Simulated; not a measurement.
# Y on Hf(0001): change of the work function, part 2 of 3

How does Y on the fcc site change the work function of Hf(0001) as the layer fills?

Plane-wave DFT, PBE, built-in PAW.

So far, work function, upper face (eV): step 2 (the clean slab) 4.33.

## Step 3: Adsorbate added, k-mesh 4×4×1, coverage 0.111 ML

System of this step: Y/Hf(0001). The cell holds 37 atoms: 36 Hf and 1 Y. Its edges and angles: a = 9.600 Å, b = 9.600 Å, c = 28.824 Å, α = 90.0°, β = 90.0°, γ = 60.0°. Vacuum lies along c.

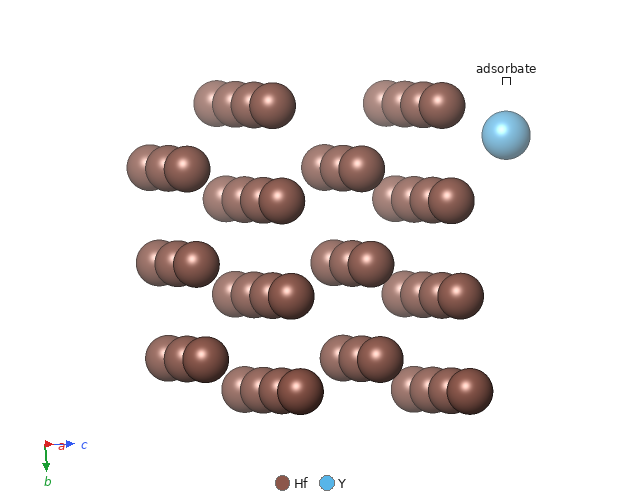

The cell of this step (hafnium brown, yttrium blue). Some periodic images of atoms are drawn too.

The clean slab as it ended is repeated in the plane and the adsorbate is set on one face; the cell's size fixes the coverage, and the k-mesh shrinks with it to keep the sampling density about even. Adsorbate and upper layers relax, since the dipole depends on the height.

Input file input.yaml:

```yaml
crystal:
  lattice:
    - [9.6, 0.0, 0.0]
    - [4.8, 8.3138438763, 0.0]
    - [0.0, 0.0, 28.8244348642]
  atoms:
    - { symbol: Hf, position: [0.2222222222, 0.2222222222, 0.3122350895] }
    - { symbol: Hf, position: [0.0, 0.0, 0.4000494738] }
    - { symbol: Hf, position: [0.2222222222, 0.2222222222, 0.491624836] }
    - { symbol: Hf, position: [0.0, 0.0, 0.5741731424] }
    - { symbol: Hf, position: [0.2222222222, 0.5555555556, 0.3122350895] }
    - { symbol: Hf, position: [0.0, 0.3333333333, 0.4000494738] }
    - { symbol: Hf, position: [0.2222222222, 0.5555555556, 0.491624836] }
    - { symbol: Hf, position: [0.0, 0.3333333333, 0.5741731424] }
    - { symbol: Hf, position: [0.2222222222, 0.8888888889, 0.3122350895] }
    - { symbol: Hf, position: [0.0, 0.6666666667, 0.4000494738] }
    - { symbol: Hf, position: [0.2222222222, 0.8888888889, 0.491624836] }
    - { symbol: Hf, position: [0.0, 0.6666666667, 0.5741731424] }
    - { symbol: Hf, position: [0.5555555556, 0.2222222222, 0.3122350895] }
    - { symbol: Hf, position: [0.3333333333, 0.0, 0.4000494738] }
    - { symbol: Hf, position: [0.5555555556, 0.2222222222, 0.491624836] }
    - { symbol: Hf, position: [0.3333333333, 0.0, 0.5741731424] }
    - { symbol: Hf, position: [0.5555555556, 0.5555555556, 0.3122350895] }
    - { symbol: Hf, position: [0.3333333333, 0.3333333333, 0.4000494738] }
    - { symbol: Hf, position: [0.5555555556, 0.5555555556, 0.491624836] }
    - { symbol: Hf, position: [0.3333333333, 0.3333333333, 0.5741731424] }
    - { symbol: Hf, position: [0.5555555556, 0.8888888889, 0.3122350895] }
    - { symbol: Hf, position: [0.3333333333, 0.6666666667, 0.4000494738] }
    - { symbol: Hf, position: [0.5555555556, 0.8888888889, 0.491624836] }
    - { symbol: Hf, position: [0.3333333333, 0.6666666667, 0.5741731424] }
    - { symbol: Hf, position: [0.8888888889, 0.2222222222, 0.3122350895] }
    - { symbol: Hf, position: [0.6666666667, 0.0, 0.4000494738] }
    - { symbol: Hf, position: [0.8888888889, 0.2222222222, 0.491624836] }
    - { symbol: Hf, position: [0.6666666667, 0.0, 0.5741731424] }
    - { symbol: Hf, position: [0.8888888889, 0.5555555556, 0.3122350895] }
    - { symbol: Hf, position: [0.6666666667, 0.3333333333, 0.4000494738] }
    - { symbol: Hf, position: [0.8888888889, 0.5555555556, 0.491624836] }
    - { symbol: Hf, position: [0.6666666667, 0.3333333333, 0.5741731424] }
    - { symbol: Hf, position: [0.8888888889, 0.8888888889, 0.3122350895] }
    - { symbol: Hf, position: [0.6666666667, 0.6666666667, 0.4000494738] }
    - { symbol: Hf, position: [0.8888888889, 0.8888888889, 0.491624836] }
    - { symbol: Hf, position: [0.6666666667, 0.6666666667, 0.5741731424] }
    - { symbol: "Y", position: [0.1111111111, 0.1111111111, 0.6877649105] }
kpoints:
  mp_grid: { grid: [4, 4, 1] }
hamiltonian:
  xc: pbe
scf:
  occupations: { method: fermi_dirac, width: 0.1 }
  convergence: { dr2_threshold: 1.0e-08 }
efield:
  axis: 3
  dipole_correction: true
  ramp_position: 0.97
  ramp_width: 0.06
relax:
  f_tol: 0.02
  max_steps: 60
  constraints:
    - { sites: [0, 1, 4, 5, 8, 9, 12, 13, 16, 17, 20, 21, 24, 25, 28, 29, 32, 33] }
output:
  write_potential: true
  write_density: true
  volumetric_format: npy
```

Launch:

```console
$ dft run input.yaml --threads 4 --pin off --max-ram 16384MiB --backend cpu --events-out ev --progress --plain --runs-dir out
```

Numbers of over 12 decimals in the logs are rounded to 6 here.

Output:

```text
[...]
Crystal: 37 atoms, lattice volume = 2300.562 Å³
Basis set: ecut = 420 eV, 44827 PW (Γ), exchange–correlation on 144×144×400 points (8 copies of the dense FFT grid, shifted against one another)
Bands: 569, of which v1, the nominal top of the filled ones, is band 474 counted from 1 (473 counted from 0)
Symmetry: 6 space group operations
[...]
k-points: 4 of 16 (time reversal used)
[...]
SCF iter   1: F=—  HF=-569800.183967 eV  |F-HF|=—  |Δ(HF+E_count)|=         —  Δρ=6.37e-3  dr2=2.26e1  ethr=1.77e-3  p=0.402 e·Å  D=3.16e-2 V/Å  ΔV_dip=-0.91 eV  dr2_dipole=8.03e-1  V_vac-E_F(+/−)=3.51/4.42 eV  ⟨swp⟩=5.5  Hψ=7367  notcnv=0  defer=26
[...]
SCF iter  12: F=-569799.536858 eV  HF=-569799.536858 eV  |F-HF|=2.56e-9  |Δ(HF+E_count)|=   3.03e-9  Δρ=3.11e-7  dr2=8.87e-9  ethr=1.06e-12  p=0.623 e·Å  D=4.90e-2 V/Å  ΔV_dip=-1.41 eV  dr2_dipole=1.11e-9  V_vac-E_F(+/−)=2.96/4.37 eV  ⟨swp⟩=13.5  Hψ=22273  notcnv=0
SCF 1 converged in 12 iterations: F = -569799.536858 eV  dr2 = 8.87e-9
[...]
relax step   1: F+E_penalty+E_count = -569799.53685837 eV  Δ(F+E_penalty+E_count) = +0.000e0 eV  max|allowed force component| = 2.170e0 eV/Å  Δτ_max = 0.0000 Å  (12 SCF iters, accepted)
[...]
SCF iter  11: F=-569800.038489 eV  HF=-569800.038489 eV  |F-HF|=5.47e-9  |Δ(HF+E_count)|=   2.39e-8  Δρ=1.97e-7  dr2=1.40e-9  ethr=1.06e-12  p=0.627 e·Å  D=4.93e-2 V/Å  ΔV_dip=-1.42 eV  dr2_dipole=3.85e-10  V_vac-E_F(+/−)=2.95/4.37 eV  ⟨swp⟩=12.2  Hψ=20161  notcnv=0
SCF 2 converged in 11 iterations: F = -569800.038489 eV  dr2 = 1.40e-9
relax step   2: F+E_penalty+E_count = -569800.03848925 eV  Δ(F+E_penalty+E_count) = -5.016e-1 eV  max|allowed force component| = 2.025e0 eV/Å  Δτ_max = 0.1948 Å  (11 SCF iters, accepted)
SCF iter   1: F=—  HF=-569800.486975 eV  |F-HF|=—  |Δ(HF+E_count)|=         —  Δρ=2.38e-3  dr2=1.80e0  ethr=9.98e-4  p=0.627 e·Å  D=4.93e-2 V/Å  ΔV_dip=-1.42 eV  dr2_dipole=5.97e-1  V_vac-E_F(+/−)=2.96/4.38 eV  ⟨swp⟩=4.2  Hψ=3821  notcnv=0  defer=45
[...]
SCF iter  11: F=-569800.416581 eV  HF=-569800.416581 eV  |F-HF|=6.29e-9  |Δ(HF+E_count)|=   1.30e-8  Δρ=1.62e-7  dr2=8.78e-10  ethr=1.06e-12  p=0.600 e·Å  D=4.72e-2 V/Å  ΔV_dip=-1.36 eV  dr2_dipole=1.65e-10  V_vac-E_F(+/−)=3.01/4.37 eV  ⟨swp⟩=11.2  Hψ=16968  notcnv=0
SCF 3 converged in 11 iterations: F = -569800.416581 eV  dr2 = 8.78e-10
relax step   3: F+E_penalty+E_count = -569800.41658075 eV  Δ(F+E_penalty+E_count) = -3.781e-1 eV  max|allowed force component| = 1.467e0 eV/Å  Δτ_max = 0.1939 Å  (11 SCF iters, accepted)
[...]
relax step   4: F+E_penalty+E_count = -569800.64574219 eV  Δ(F+E_penalty+E_count) = -2.292e-1 eV  max|allowed force component| = 6.144e-1 eV/Å  Δτ_max = 0.1949 Å  (11 SCF iters, accepted)
[...]
relax step   5: F+E_penalty+E_count = -569800.74522593 eV  Δ(F+E_penalty+E_count) = -9.948e-2 eV  max|allowed force component| = 8.878e-2 eV/Å  Δτ_max = 0.1906 Å  (10 SCF iters, accepted)
[...]
relax step   6: F+E_penalty+E_count = -569800.75243882 eV  Δ(F+E_penalty+E_count) = -7.213e-3 eV  max|allowed force component| = 4.803e-2 eV/Å  Δτ_max = 0.0229 Å  (9 SCF iters, accepted)
SCF iter   1: F=—  HF=-569800.757022 eV  |F-HF|=—  |Δ(HF+E_count)|=         —  Δρ=3.41e-4  dr2=1.85e-2  ethr=1.79e-5  p=0.518 e·Å  D=4.07e-2 V/Å  ΔV_dip=-1.17 eV  dr2_dipole=5.52e-4  V_vac-E_F(+/−)=3.20/4.37 eV  ⟨swp⟩=2.0  Hψ=3110  notcnv=0  defer=65
[...]
SCF iter   8: F=-569800.753489 eV  HF=-569800.753489 eV  |F-HF|=1.87e-8  |Δ(HF+E_count)|=   8.71e-8  Δρ=3.86e-7  dr2=4.32e-9  ethr=1.06e-12  p=0.519 e·Å  D=4.09e-2 V/Å  ΔV_dip=-1.18 eV  dr2_dipole=1.52e-11  V_vac-E_F(+/−)=3.20/4.37 eV  ⟨swp⟩=11.8  Hψ=20481  notcnv=0
SCF 7 converged in 8 iterations: F = -569800.753489 eV  dr2 = 4.32e-9
relax step   7: F+E_penalty+E_count = -569800.75348884 eV  Δ(F+E_penalty+E_count) = -1.050e-3 eV  max|allowed force component| = 6.258e-3 eV/Å  Δτ_max = 0.0120 Å  (8 SCF iters, accepted)
NSCF: frozen V_eff on 4 k-points
[...]
SCF converged after 8 iterations
Free energy (F): -569800.753489 eV
[...]
Internal energy: -569799.037256 eV  (E = F + TS)
E sigma→0 (E₀):  -569799.895372 eV
Entropy (-TS):   -1.716233 eV (-46.385 meV/atom)
Fermi energy:    4.790269 eV
Dipole field:    D = 0.040852 V/Å  (p = 0.519381 e·Å, saw-weighted, corrected)
Work function:   Φ+ = 3.1953 eV   Φ− = 4.3728 eV
[...]
--- Forces (eV/Å), atoms counted from 1 ---
  atom   1  Hf    -0.01777782    -0.01026403     0.60635812
  atom   2  Hf    -0.03670207    -0.02118995    -0.70822974
  atom   3  Hf    -0.00541928    -0.00312882    -0.00272492
  atom   4  Hf     0.00058600     0.00033833     0.00051026
  atom   5  Hf    -0.01473717     0.00850851     0.67991830
  atom   6  Hf    -0.00000000     0.04237990    -0.70822974
  atom   7  Hf     0.00447436    -0.00258327     0.00078939
  atom   8  Hf     0.00000000    -0.00067665     0.00051026
  atom   9  Hf     0.00000000     0.02052806     0.60635812
  atom  10  Hf     0.06149617    -0.03550483    -0.58694785
  atom  11  Hf    -0.00000000     0.00625764    -0.00272492
  atom  12  Hf    -0.00275368     0.00158984     0.00165061
  atom  13  Hf     0.00000000    -0.01701701     0.67991830
  atom  14  Hf     0.03670207    -0.02118995    -0.70822974
  atom  15  Hf     0.00000000     0.00516654     0.00078939
  atom  16  Hf    -0.00058600     0.00033833     0.00051026
  atom  17  Hf     0.01473717     0.00850851     0.67991830
  atom  18  Hf     0.08137712     0.04698310    -0.62905478
  atom  19  Hf    -0.00447436    -0.00258327     0.00078939
  atom  20  Hf     0.00358827     0.00207169    -0.00060675
  atom  21  Hf    -0.00740527     0.00427544     0.64153426
  atom  22  Hf    -0.00000000    -0.09396621    -0.62905478
  atom  23  Hf     0.00143050    -0.00082590    -0.00400231
  atom  24  Hf     0.00000000    -0.00414338    -0.00060675
  atom  25  Hf     0.01777782    -0.01026403     0.60635812
  atom  26  Hf    -0.00000000     0.07100967    -0.58694785
  atom  27  Hf     0.00541928    -0.00312882    -0.00272492
  atom  28  Hf    -0.00000000    -0.00317967     0.00165061
  atom  29  Hf     0.00000000    -0.00855087     0.64153426
  atom  30  Hf    -0.08137712     0.04698310    -0.62905478
  atom  31  Hf     0.00000000     0.00165179    -0.00400231
  atom  32  Hf    -0.00358827     0.00207169    -0.00060675
  atom  33  Hf     0.00740527     0.00427544     0.64153426
  atom  34  Hf    -0.06149617    -0.03550483    -0.58694785
  atom  35  Hf    -0.00143050    -0.00082590    -0.00400231
  atom  36  Hf     0.00275368     0.00158984     0.00165061
  atom  37  Y      0.00000000    -0.00000000     0.00240639
  max |Σ_I F_I| component: 9.88e-6 eV/Å
--- Band table (eV) ---
  k-point 0: bands = [... 470 lower, 4.7778, 4.7778, 4.7851, 4.8142, 4.8142, 4.8346, 4.8367, 4.8367, ... 91 higher]
  k-point 1: bands = [... 470 lower, 4.6434, 4.7375, 4.7605, 4.7668, 4.8062, 4.8193, 4.8351, 4.9102, ... 91 higher]
  k-point 2: bands = [... 470 lower, 4.6614, 4.7473, 4.7487, 4.7784, 4.7886, 4.8251, 4.9922, 5.0394, ... 91 higher]
  k-point 3: bands = [... 470 lower, 4.6898, 4.7243, 4.7460, 4.8000, 4.8257, 4.8488, 4.9124, 5.0220, ... 91 higher]
--- Relaxed structure (7 steps of the walk, 7 accepted, 0 SCFs on fresh bases) ---
  F+E_penalty+E_count = -569800.75348884 eV   max|allowed force component| = 6.258e-3 eV/Å
  atoms:
    - { symbol: Hf, position: [0.222222, 0.222222, 0.3122350895] }
    - { symbol: Hf, position: [1.1111101403313754e-11, 1.1111101403313758e-11, 0.400049] }
    - { symbol: Hf, position: [0.223915, 0.223915, 0.489602] }
    - { symbol: Hf, position: [0.00236076, 0.00236076, 0.571482] }
    - { symbol: Hf, position: [0.222222, 0.555556, 0.3122350895] }
    - { symbol: Hf, position: [1.1111112030448567e-11, 0.333333, 0.400049] }
    - { symbol: Hf, position: [0.221891, 0.555721, 0.493762] }
    - { symbol: Hf, position: [0.00236076, 0.328612, 0.571482] }
    - { symbol: Hf, position: [0.222222, 0.888889, 0.3122350895] }
    - { symbol: Hf, position: [-2.2222224060897133e-11, 0.666667, 0.400049] }
    - { symbol: Hf, position: [0.223915, 0.885503, 0.489602] }
    - { symbol: Hf, position: [-0.00189789, 0.667616, 0.576507] }
    - { symbol: Hf, position: [0.555556, 0.222222, 0.3122350895] }
    - { symbol: Hf, position: [0.333333, 1.1111101403313758e-11, 0.400049] }
    - { symbol: Hf, position: [0.555721, 0.221891, 0.493762] }
    - { symbol: Hf, position: [0.328612, 0.00236076, 0.571482] }
    - { symbol: Hf, position: [0.555556, 0.555556, 0.3122350895] }
    - { symbol: Hf, position: [0.333333, 0.333333, 0.400049] }
    - { symbol: Hf, position: [0.555721, 0.555721, 0.493762] }
    - { symbol: Hf, position: [0.328607, 0.328607, 0.577308] }
    - { symbol: Hf, position: [0.555556, 0.888889, 0.3122350895] }
    - { symbol: Hf, position: [0.333333, 0.666667, 0.400049] }
    - { symbol: Hf, position: [0.559714, 0.886810, 0.491298] }
    - { symbol: Hf, position: [0.328607, 0.676119, 0.577308] }
    - { symbol: Hf, position: [0.888889, 0.222222, 0.3122350895] }
    - { symbol: Hf, position: [0.666667, -2.2222234688031943e-11, 0.400049] }
    - { symbol: Hf, position: [0.885503, 0.223915, 0.489602] }
    - { symbol: Hf, position: [0.667616, -0.00189789, 0.576507] }
    - { symbol: Hf, position: [0.888889, 0.555556, 0.3122350895] }
    - { symbol: Hf, position: [0.666667, 0.333333, 0.400049] }
    - { symbol: Hf, position: [0.886810, 0.559714, 0.491298] }
    - { symbol: Hf, position: [0.676119, 0.328607, 0.577308] }
    - { symbol: Hf, position: [0.888889, 0.888889, 0.3122350895] }
    - { symbol: Hf, position: [0.666667, 0.666667, 0.400049] }
    - { symbol: Hf, position: [0.886810, 0.886810, 0.491298] }
    - { symbol: Hf, position: [0.667616, 0.667616, 0.576507] }
    - { symbol: Y, position: [0.111111, 0.111111, 0.660203] }
```

The job ended after 46 min (4 threads of Arm Neoverse V1, shared host; peak memory 7.7 GiB).

The steps of the relaxation:

| step | energy less that of the first step (eV) | largest force component (eV/Å) |
| --- | --- | --- |
| 1 | 0.0000 | 2.1695 |
| 2 | -0.5016 | 2.0248 |
| 3 | -0.8797 | 1.4668 |
| 4 | -1.1089 | 0.6144 |
| 5 | -1.2084 | 0.0888 |
| 6 | -1.2156 | 0.0480 |
| 7 | -1.2166 | 0.0063 |

The run keeps the 6 symmetry operations that it works with, so distortions that break them were not tested.

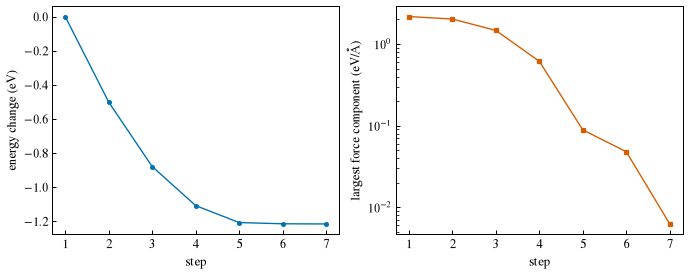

Energy and largest force along the relaxation.

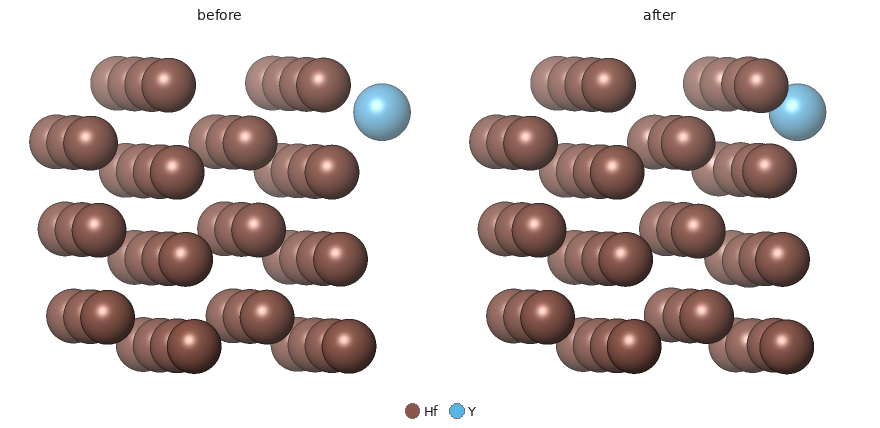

The structure before and after the relaxation, drawn at the same scale.

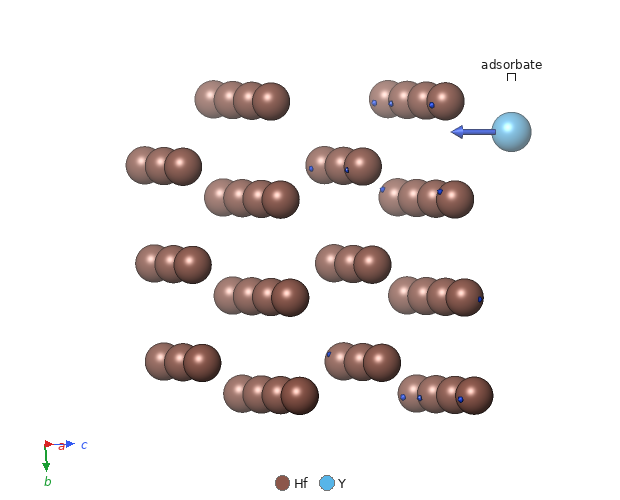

Displacements in the relaxation, exaggerated; the longest in the cell stands for 0.79 Å. Some periodic images of atoms are drawn too.

The atoms that moved most (Å):

| atom | dx | dy | dz | length |
| --- | --- | --- | --- | --- |
| Y37 | 0.000 | 0.000 | -0.794 | 0.794 |
| Hf20 | -0.068 | -0.039 | 0.090 | 0.120 |
| Hf24 | 0.000 | 0.079 | 0.090 | 0.120 |
| Hf32 | 0.068 | -0.039 | 0.090 | 0.120 |
| Hf8 | 0.000 | -0.039 | -0.078 | 0.087 |
| Hf16 | -0.034 | 0.020 | -0.078 | 0.087 |
| Hf4 | 0.034 | 0.020 | -0.078 | 0.087 |
| Hf28 | 0.000 | -0.016 | 0.067 | 0.069 |

The relaxed structure:

```xyz
37
Lattice="9.6000 0.0000 0.0000 4.8000 8.3138 0.0000 0.0000 0.0000 28.8244" Properties=species:S:1:pos:R:3
Hf    3.2000    1.8475    9.0000
Hf    0.0000    0.0000   11.5312
Hf    3.2244    1.8616   14.1125
Hf    0.0340    0.0196   16.4726
Hf    4.8000    4.6188    9.0000
Hf    1.6000    2.7713   11.5312
Hf    4.7976    4.6202   14.2324
Hf    1.6000    2.7320   16.4726
Hf    6.4000    7.3901    9.0000
Hf    3.2000    5.5426   11.5312
Hf    6.4000    7.3619   14.1125
Hf    3.1863    5.5505   16.6175
Hf    6.4000    1.8475    9.0000
Hf    3.2000    0.0000   11.5312
Hf    6.4000    1.8448   14.2324
Hf    3.1660    0.0196   16.4726
Hf    8.0000    4.6188    9.0000
Hf    4.8000    2.7713   11.5312
Hf    8.0024    4.6202   14.2324
Hf    4.7319    2.7320   16.6406
Hf    9.6000    7.3901    9.0000
Hf    6.4000    5.5426   11.5312
Hf    9.6299    7.3728   14.1614
Hf    6.4000    5.6211   16.6406
Hf    9.6000    1.8475    9.0000
Hf    6.4000    0.0000   11.5312
Hf    9.5756    1.8616   14.1125
Hf    6.4000   -0.0158   16.6175
Hf   11.2000    4.6188    9.0000
Hf    8.0000    2.7713   11.5312
Hf   11.2000    4.6534   14.1614
Hf    8.0681    2.7320   16.6406
Hf   12.8000    7.3901    9.0000
Hf    9.6000    5.5426   11.5312
Hf   12.7701    7.3728   14.1614
Hf    9.6137    5.5505   16.6175
Y     1.6000    0.9238   19.0300
```

Numbers from this step:

| Quantity | Value |
| --- | --- |
| energy at zero smearing | -569799.8954 eV |
| work function, upper face | 3.195 eV |
| work function, lower face | 4.373 eV |
| dipole along the normal | 0.5194 e·Å |
| step between the vacuum levels | -1.178 eV |

Running mean over 2.5312 Å of the planar mean; the ramp of the sawtooth is left out. Table of electron's electrostatic potential energy less the Fermi level by z:

| z (Å) | electron's electrostatic potential energy less the Fermi level (eV) |
| --- | --- |
| 4 | 4.37 |
| 6 | 4.12 |
| 8 | -4.04 |
| 10 | -7.30 |
| 12 | -7.08 |
| 14 | -7.24 |
| 16 | -7.80 |
| 18 | -2.02 |
| 20 | 2.34 |
| 22 | 3.17 |
| 24 | 3.19 |

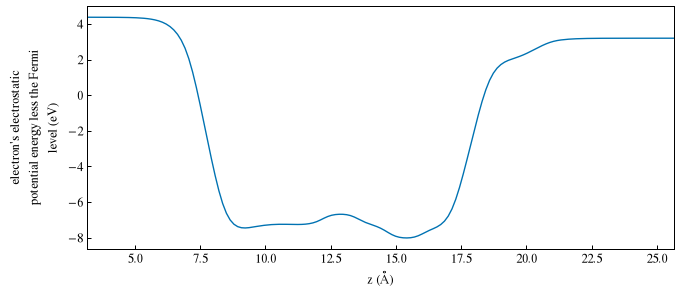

Electron's electrostatic potential energy less the Fermi level, plotted against z.

The relaxation took 7 steps and lowered the energy by 1.2 eV; the largest force on the free atoms ends at 0.0063 eV/Å.

The covered face has 3.20 eV, -1.14 eV against the clean one; the bare back face has moved by -0.01 eV, a measure of how thin the slab is.

(Continued in part 3 of 3.)

[Logs are printed without paths, hosts, clocks, repeated set-up lines and the standing remarks that a program may print on its own settings, such as how far it seeks lower states.]

[Hosts, paths, dates, database ids (printed as entryN), source tags and the programs' standing remarks are cut or masked in the printed files.]

[Maps of the electrostatic potential energy from the program leave out the sawtooth potential of an applied field or a dipole correction, so their vacuum need not be flat; planar profiles and work functions include it.]
